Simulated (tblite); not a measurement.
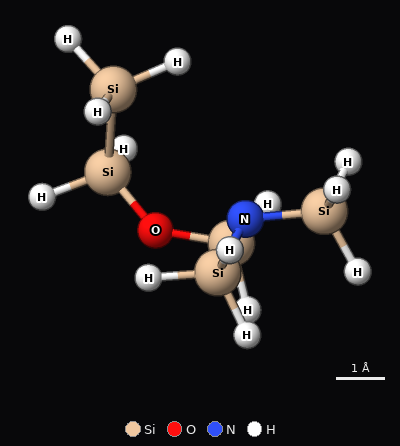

Fig. 1: The starting structure (ball-and-stick view, seen at a tilt). Bond lengths as drawn: H–Si 1.47 to 1.49 Å, N–Si 1.68 to 1.70 Å, O–Si 1.64 to 1.66 Å and Si–Si 2.33 Å.

# Si5NH13O: geometry relaxation (part 1 of 4)

The run: geometry relaxation of Si5NH13O. Method and program: GFN2-xTB geometry optimisation, gas phase (tblite 0.8.0).

It belongs to a series of runs on one base structure; here: H on Si replaced by N(SiH3)2.

## Input file
```
{"job": {"kind": "relax", "xc": "GFN2-xTB", "basis": "xTB"}, "charge": 0, "multiplicity": 1}
Si     2.821300    -0.440000     1.016800
Si     2.366200     1.287600    -0.482300
O      0.756500     1.451100    -0.762000
Si    -0.535800     0.554900    -1.283100
N     -1.044500    -0.394200     0.033500
Si    -2.051300    -1.631100    -0.540800
Si    -1.907100     0.551100     1.129300
H      2.378400    -1.741600     0.465200
H      2.130400    -0.215000     2.320800
H      4.271600    -0.528400     1.285900
H      2.887800     2.567300     0.061900
H      3.058300     1.028200    -1.763500
H     -0.060700    -0.313600    -2.368100
H     -1.609900     1.422300    -1.788800
H     -3.232400    -1.081400    -1.250700
H     -1.280300    -2.505700    -1.440100
H     -2.491900    -2.468900     0.599600
H     -1.028500     1.597200     1.687100
H     -2.331900    -0.294300     2.280000
H     -3.101300     1.165100     0.517900
```

The first line tells a small driver script what to run in tblite; the rest is the geometry in Å.

Machine: 1 CPU thread, shared host.

Command:
```bash
OMP_NUM_THREADS=1 python <driver script> task.json out
```

## Output
```
step      E/eV     max force
  0    -610.15914    2.907
  1    -610.36872    0.809
  2    -610.42398    0.734
  3    -610.47117    0.723
  4    -610.51729    0.543
  5    -610.55343    0.417
  6    -610.58120    0.387
  7    -610.60482    0.349
  8    -610.63510    0.432
  9    -610.66959    0.424
 10    -610.69569    0.272
 11    -610.71371    0.252
 12    -610.72779    0.288
 13    -610.74175    0.320
 14    -610.75355    0.364
 15    -610.76106    0.308
 16    -610.76775    0.215
 17    -610.77584    0.251
 18    -610.78565    0.263
 19    -610.79542    0.249
 20    -610.80300    0.233
 21    -610.80732    0.135
 22    -610.80944    0.089
 23    -610.81099    0.089
 24    -610.81257    0.100
 25    -610.81436    0.127
 26    -610.81610    0.103
 27    -610.81735    0.088
 28    -610.81815    0.066
 29    -610.81884    0.072
 30    -610.81968    0.087
 31    -610.82065    0.074
 32    -610.82148    0.059
 33    -610.82206    0.049
 34    -610.82260    0.057
 35    -610.82334    0.075
 36    -610.82427    0.071
 37    -610.82514    0.071
 38    -610.82584    0.062
 39    -610.82663    0.081
 40    -610.82787    0.113
 41    -610.82970    0.143
 42    -610.83163    0.125
 43    -610.83296    0.068
 44    -610.83383    0.063
 45    -610.83484    0.066
 46    -610.83636    0.104
 47    -610.83816    0.115
 48    -610.83956    0.080
 49    -610.84038    0.054
 50    -610.84096    0.056
 51    -610.84163    0.067
 52    -610.84253    0.077
 53    -610.84359    0.069
 54    -610.84466    0.075
 55    -610.84560    0.060
 56    -610.84634    0.056
 57    -610.84702    0.059
 58    -610.84801    0.091
 59    -610.84981    0.127
 60    -610.85259    0.150
 61    -610.85514    0.138
 62    -610.85588    0.145
 63    -610.85821    0.087
 64    -610.85891    0.081
 65    -610.86106    0.138
 66    -610.86374    0.154
 67    -610.86679    0.129
 68    -610.86840    0.056
 69    -610.86898    0.049
 70    -610.86938    0.051
 71    -610.87001    0.058
 72    -610.87075    0.056
 73    -610.87127    0.057
 74    -610.87158    0.063
 75    -610.87186    0.047
 76    -610.87225    0.054
 77    -610.87267    0.043
 78    -610.87296    0.048
 79    -610.87313    0.040
 80    -610.87330    0.040
 81    -610.87351    0.044
 82    -610.87371    0.031
 83    -610.87385    0.027
 84    -610.87395    0.024
 85    -610.87406    0.029
 86    -610.87424    0.039
 87    -610.87448    0.039
 88    -610.87469    0.028
 89    -610.87481    0.023
 90    -610.87488    0.024
 91    -610.87498    0.026
 92    -610.87515    0.037
 93    -610.87542    0.055
 94    -610.87575    0.055
 95    -610.87602    0.034
 96    -610.87619    0.030
 97    -610.87635    0.032
 98    -610.87657    0.053
 99    -610.87698    0.082
100    -610.87772    0.105
101    -610.87880    0.106
102    -610.87990    0.080
103    -610.88068    0.055
104    -610.88102    0.046
105    -610.88123    0.047
106    -610.88156    0.046
107    -610.88221    0.073
108    -610.88312    0.083
109    -610.88406    0.091
110    -610.88467    0.062
111    -610.88503    0.055
112    -610.88531    0.047
113    -610.88568    0.054
114    -610.88610    0.047
115    -610.88654    0.039
116    -610.88675    0.026
117    -610.88681    0.019
118    -610.88685    0.018
119    -610.88687    0.012
120    -610.88689    0.007
```

## Trajectory as extended XYZ (Å, eV, eV/Å), 41 of the 121 frames kept, from step=0 to step=120
```
20
Properties=species:S:1:pos:R:3:forces:R:3 step=0 energy=-610.15914
Si    2.8213   -0.4400    1.0168   -0.4680   0.2690  -0.1050
Si    2.3662    1.2876   -0.4823    0.3970  -0.3200   0.3940
O     0.7565    1.4511   -0.7620   -0.6100  -0.4560  -0.3990
Si   -0.5358    0.5549   -1.2831    1.7970   1.1860  -0.9480
N    -1.0445   -0.3942    0.0335    0.5460  -0.3740  -0.2690
Si   -2.0513   -1.6311   -0.5408   -1.0520  -2.1150  -0.4370
Si   -1.9071    0.5511    1.1293   -0.7960   1.2950   2.4780
H     2.3784   -1.7416    0.4652    0.1310   0.1170   0.2240
H     2.1304   -0.2150    2.3208    0.2590  -0.2010  -0.2880
H     4.2716   -0.5284    1.2859   -0.1910  -0.0550   0.0180
H     2.8878    2.5673    0.0619   -0.4270  -0.0670  -0.2760
H     3.0583    1.0282   -1.7635   -0.2410   0.1710   0.0060
H    -0.0607   -0.3136   -2.3681   -0.0040   0.0760   0.1500
H    -1.6099    1.4223   -1.7888    0.3120   0.1260   0.0680
H    -3.2324   -1.0814   -1.2507    0.2090  -0.1760   0.0950
H    -1.2803   -2.5057   -1.4401   -0.0710   0.2360   0.0790
H    -2.4919   -2.4689    0.5996    0.1090   0.3150  -0.2250
H    -1.0285    1.5972    1.6871   -0.1000  -0.1550  -0.2170
H    -2.3319   -0.2943    2.2800    0.1250   0.1460  -0.4390
H    -3.1013    1.1651    0.5179    0.0740  -0.0200   0.0910
20
Properties=species:S:1:pos:R:3:forces:R:3 step=3 energy=-610.47117
Si    2.7993   -0.4296    1.0110    0.0280  -0.0470  -0.0270
Si    2.3772    1.2712   -0.4657    0.1250  -0.0170  -0.0300
O     0.7699    1.4463   -0.7729    0.2550   0.0930  -0.0360
Si   -0.4812    0.5837   -1.3120   -0.1450  -0.2240   0.2690
N    -1.0661   -0.3922    0.0191   -0.6090   0.2870  -0.2630
Si   -2.0809   -1.6980   -0.5538    0.1680   0.2530   0.0280
Si   -1.9226    0.5842    1.2025    0.1440  -0.0970  -0.3420
H     2.3864   -1.7353    0.4798    0.0290  -0.0430   0.1090
H     2.1445   -0.2274    2.3076    0.0260  -0.0970   0.0640
H     4.2538   -0.5310    1.2859   -0.2360  -0.0060  -0.0180
H     2.8580    2.5660    0.0438   -0.2990   0.0740  -0.1480
H     3.0416    1.0400   -1.7628   -0.1380   0.1040  -0.0090
H    -0.0548   -0.3139   -2.3683    0.1640  -0.0810  -0.1210
H    -1.5837    1.4333   -1.7853    0.3720   0.1970   0.0020
H    -3.2250   -1.0954   -1.2479   -0.0650  -0.2010  -0.0540
H    -1.2777   -2.5030   -1.4460    0.1290  -0.1440  -0.1940
H    -2.4922   -2.4623    0.6005   -0.1000  -0.1450   0.2390
H    -1.0226    1.6041    1.6835    0.2070   0.2450   0.0880
H    -2.3309   -0.2965    2.2717   -0.0820  -0.2120   0.2270
H    -3.0981    1.1665    0.5280    0.0270   0.0600   0.2160
20
Properties=species:S:1:pos:R:3:forces:R:3 step=6 energy=-610.58120
Si    2.7839   -0.4299    1.0060    0.0100  -0.1010   0.0850
Si    2.3977    1.2601   -0.4600   -0.0830   0.1610  -0.1550
O     0.8066    1.4494   -0.7868   -0.2560  -0.1610   0.0010
Si   -0.4527    0.5795   -1.3093   -0.1060  -0.0740  -0.0640
N    -1.1555   -0.3554   -0.0217    0.1070  -0.0070   0.0070
Si   -2.0850   -1.7269   -0.5594    0.0390   0.0800   0.0340
Si   -1.9161    0.5984    1.2265    0.0230  -0.0160  -0.0420
H     2.3946   -1.7410    0.5045   -0.0890  -0.2260  -0.0270
H     2.1568   -0.2502    2.3091   -0.1170  -0.0230   0.1990
H     4.2149   -0.5343    1.2847    0.1790  -0.0140   0.0370
H     2.7951    2.5802    0.0114   -0.0670   0.2380   0.0260
H     3.0135    1.0622   -1.7685    0.1150  -0.0120  -0.1990
H    -0.0284   -0.3220   -2.3792    0.0990   0.0110   0.0980
H    -1.5099    1.4723   -1.7838    0.2690   0.2650  -0.0870
H    -3.2309   -1.1367   -1.2551   -0.1590  -0.2450  -0.1110
H    -1.2613   -2.5169   -1.4721   -0.0230   0.0050   0.0690
H    -2.5026   -2.4726    0.6267    0.0560  -0.0030  -0.0580
H    -0.9944    1.6358    1.6901   -0.0250  -0.1050  -0.0100
H    -2.3368   -0.3203    2.2881    0.1040   0.0680  -0.0380
H    -3.0949    1.1790    0.5675   -0.0790   0.1600   0.2350
20
Properties=species:S:1:pos:R:3:forces:R:3 step=9 energy=-610.66959
Si    2.7708   -0.4479    1.0154   -0.0940   0.0850  -0.0250
Si    2.4019    1.2776   -0.4814   -0.0670  -0.0540   0.1120
O     0.8027    1.4244   -0.7952    0.0680  -0.0940   0.1700
Si   -0.4505    0.5621   -1.3204    0.0340   0.2570  -0.3300
N    -1.2232   -0.3227   -0.0579    0.2970  -0.2310   0.1490
Si   -2.0847   -1.7379   -0.5609   -0.3050  -0.2670  -0.1230
Si   -1.9066    0.6085    1.2367   -0.1720   0.1350   0.2590
H     2.3862   -1.7853    0.5252   -0.0220   0.1010   0.0540
H     2.1475   -0.2776    2.3445    0.0100  -0.0370  -0.1560
H     4.2091   -0.5404    1.2902    0.0840  -0.0230   0.0220
H     2.7201    2.6362   -0.0168   -0.0210  -0.0500  -0.0420
H     3.0076    1.0825   -1.8086    0.0630   0.0220   0.0390
H     0.0170   -0.3315   -2.3730    0.0030  -0.0970   0.0570
H    -1.3881    1.5637   -1.8018   -0.0020   0.1920  -0.1700
H    -3.2657   -1.2271   -1.2826    0.0020  -0.2390  -0.0070
H    -1.2499   -2.5291   -1.4820   -0.0940   0.1190   0.2350
H    -2.5007   -2.4834    0.6407    0.1570   0.1050  -0.2100
H    -0.9705    1.6459    1.6952   -0.0680  -0.2370  -0.0530
H    -2.3210   -0.3307    2.2982    0.1980   0.1670  -0.1580
H    -3.1070    1.2233    0.6534   -0.0720   0.1450   0.1770
20
Properties=species:S:1:pos:R:3:forces:R:3 step=12 energy=-610.72779
Si    2.7622   -0.4525    1.0194    0.1020   0.0730  -0.0710
Si    2.3990    1.2855   -0.4863    0.0860  -0.1240   0.1090
O     0.7987    1.3971   -0.7794    0.0400  -0.0180   0.1050
Si   -0.4593    0.5710   -1.3484   -0.0150   0.0130   0.1360
N    -1.2312   -0.3242   -0.0666   -0.0910   0.0780  -0.1300
Si   -2.1058   -1.7494   -0.5703    0.0660   0.1890   0.0160
Si   -1.9137    0.6189    1.2437    0.0350  -0.0820  -0.2740
H     2.3763   -1.8012    0.5417    0.0120   0.2090   0.0530
H     2.1389   -0.2963    2.3516    0.0240  -0.0050  -0.1780
H     4.2147   -0.5463    1.2955   -0.1410  -0.0080  -0.0190
H     2.6769    2.6645   -0.0362    0.0110  -0.1660  -0.0560
H     3.0141    1.0962   -1.8256   -0.0300   0.0470   0.2360
H     0.0436   -0.3488   -2.3625   -0.0910  -0.0470   0.0170
H    -1.3167    1.6415   -1.8358   -0.0790   0.0210  -0.1460
H    -3.2938   -1.3094   -1.3041   -0.1140  -0.0800  -0.0610
H    -1.2517   -2.5263   -1.4618    0.0530  -0.0380   0.0330
H    -2.4826   -2.4828    0.6294    0.0260  -0.0540   0.0660
H    -0.9614    1.6251    1.6942    0.0920  -0.0370   0.0070
H    -2.2888   -0.3211    2.2927    0.0680  -0.0570   0.0780
H    -3.1247    1.2693    0.7277   -0.0540   0.0870   0.0810
20
Properties=species:S:1:pos:R:3:forces:R:3 step=15 energy=-610.76106
Si    2.7676   -0.4433    1.0123    0.0480  -0.0270   0.0410
Si    2.4056    1.2728   -0.4714   -0.0780   0.0680  -0.0200
O     0.8041    1.3781   -0.7546   -0.0620  -0.0230   0.0420
Si   -0.4600    0.5868   -1.3567   -0.0140   0.0120  -0.0260
N    -1.2466   -0.3154   -0.0889   -0.1930   0.1820  -0.1560
Si   -2.1171   -1.7442   -0.5767    0.0300   0.0050   0.0030
Si   -1.9175    0.6197    1.2267    0.0220   0.0080   0.0220
H     2.3724   -1.7807    0.5574   -0.0410  -0.0340  -0.0890
H     2.1380   -0.3068    2.3289   -0.0650   0.0740   0.0510
H     4.2023   -0.5511    1.2965    0.1170  -0.0070   0.0180
H     2.6553    2.6561   -0.0545    0.0900   0.0070   0.0650
H     3.0144    1.1100   -1.8024    0.0610  -0.0290   0.0320
H     0.0431   -0.3636   -2.3523   -0.1280   0.0740   0.0630
H    -1.2870    1.6833   -1.8746    0.0400  -0.1730  -0.0280
H    -3.3224   -1.3676   -1.3226   -0.0490  -0.0220  -0.0120
H    -1.2461   -2.5278   -1.4436    0.0700  -0.0410  -0.0220
H    -2.4667   -2.4864    0.6286    0.0070  -0.0030   0.0540
H    -0.9452    1.6045    1.6920    0.0610  -0.0400  -0.0450
H    -2.2586   -0.3202    2.2946    0.0490  -0.0280  -0.0200
H    -3.1408    1.3064    0.7801    0.0330  -0.0010   0.0270
20
Properties=species:S:1:pos:R:3:forces:R:3 step=18 energy=-610.78565
Si    2.7772   -0.4431    1.0152   -0.0390  -0.0340   0.0640
Si    2.4012    1.2744   -0.4633    0.0210   0.0120   0.0540
O     0.7998    1.3600   -0.7299   -0.0260   0.0390   0.0520
Si   -0.4607    0.5991   -1.3679   -0.0250   0.0510  -0.0750
N    -1.3097   -0.2737   -0.1379   -0.1490  -0.1040   0.0730
Si   -2.1225   -1.7454   -0.5833   -0.1480  -0.1980  -0.0910
Si   -1.9163    0.6255    1.2227   -0.0800   0.1060   0.1930
H     2.3626   -1.7750    0.5561   -0.0070  -0.0210  -0.0840
H     2.1264   -0.3047    2.3240   -0.0150   0.0680   0.0310
H     4.2103   -0.5568    1.3011    0.1060  -0.0120   0.0260
H     2.6451    2.6582   -0.0599    0.0940   0.0820   0.1080
H     3.0229    1.1180   -1.7840    0.0600  -0.0490  -0.0620
H     0.0266   -0.3655   -2.3376    0.0010  -0.0830  -0.1190
H    -1.2446    1.6963   -1.9119   -0.1050   0.0490  -0.1120
H    -3.3526   -1.4259   -1.3392    0.1320  -0.0540   0.0910
H    -1.2278   -2.5370   -1.4361   -0.0330   0.0760   0.0760
H    -2.4536   -2.4893    0.6397    0.0590   0.1210  -0.0980
H    -0.9165    1.5864    1.6829    0.0460  -0.0350  -0.0580
H    -2.2264   -0.3283    2.2941    0.0550   0.0070  -0.0960
H    -3.1464    1.3377    0.8341    0.0540  -0.0200   0.0260
20
Properties=species:S:1:pos:R:3:forces:R:3 step=21 energy=-610.80732
Si    2.7884   -0.4467    1.0257   -0.0010  -0.0050   0.0060
Si    2.3972    1.2787   -0.4489    0.0430  -0.0050   0.0240
O     0.7871    1.3428   -0.6945    0.0200  -0.0100  -0.0500
Si   -0.4723    0.6145   -1.3827   -0.0600  -0.0780   0.0640
N    -1.3850   -0.2428   -0.1795   -0.0280  -0.0420   0.0450
Si   -2.1403   -1.7570   -0.5980    0.0330   0.0340   0.0200
Si   -1.9221    0.6382    1.2268    0.0390  -0.0180  -0.0420
H     2.3508   -1.7676    0.5419    0.0520   0.0370  -0.0200
H     2.1108   -0.2909    2.3212    0.0520   0.0220   0.0180
H     4.2323   -0.5642    1.3091   -0.1040  -0.0140   0.0100
H     2.6541    2.6659   -0.0482    0.0300   0.0040   0.0730
H     3.0418    1.1183   -1.7662   -0.0500  -0.0200   0.0220
H     0.0044   -0.3766   -2.3343    0.0350  -0.0280  -0.0900
H    -1.2220    1.7132   -1.9700   -0.0830   0.0750  -0.0750
H    -3.3736   -1.4925   -1.3484   -0.0090  -0.0220  -0.0120
H    -1.2123   -2.5374   -1.4159    0.0090   0.0290  -0.0110
H    -2.4311   -2.4785    0.6393   -0.0050   0.0370   0.0230
H    -0.8808    1.5585    1.6652    0.0690   0.0460  -0.0320
H    -2.1835   -0.3358    2.2829   -0.0170  -0.0720   0.0130
H    -3.1489    1.3707    0.8931   -0.0250   0.0300   0.0150
20
Properties=species:S:1:pos:R:3:forces:R:3 step=24 energy=-610.81257
Si    2.7884   -0.4463    1.0278   -0.0430   0.0340  -0.0080
Si    2.3993    1.2791   -0.4435   -0.0590   0.0250  -0.0050
O     0.7871    1.3419   -0.6985   -0.0110  -0.0550  -0.0700
Si   -0.4791    0.6107   -1.3802    0.0030   0.0390  -0.0920
N    -1.3915   -0.2456   -0.1761    0.0800   0.0360  -0.0160
Si   -2.1400   -1.7579   -0.5978   -0.0060   0.0010   0.0120
Si   -1.9198    0.6389    1.2284    0.0080   0.0050   0.0380
H     2.3563   -1.7618    0.5341    0.0210  -0.0110  -0.0160
H     2.1159   -0.2834    2.3231    0.0270   0.0030   0.0380
H     4.2261   -0.5665    1.3116   -0.0060  -0.0190   0.0270
H     2.6663    2.6638   -0.0336    0.0030  -0.0270   0.0470
H     3.0387    1.1131   -1.7609   -0.0300  -0.0060   0.0090
H     0.0014   -0.3777   -2.3449   -0.0180   0.0630   0.0240
H    -1.2387    1.7106   -1.9802    0.0330  -0.0730   0.0290
H    -3.3719   -1.4924   -1.3472   -0.0320  -0.0250  -0.0290
H    -1.2100   -2.5329   -1.4159    0.0210   0.0070  -0.0200
H    -2.4304   -2.4713    0.6417   -0.0130  -0.0010   0.0480
H    -0.8712    1.5608    1.6580    0.0090  -0.0060  -0.0370
H    -2.1834   -0.3440    2.2807    0.0010  -0.0060  -0.0180
H    -3.1487    1.3716    0.8923    0.0120   0.0160   0.0380
```

Timing: the GFN2-xTB geometry optimisation behind this (20 atoms in its input) needed 1.2 s on one thread of Arm Neoverse V2, with a peak memory of 0.18 GiB. The machine was shared with other jobs, which can slow a run.
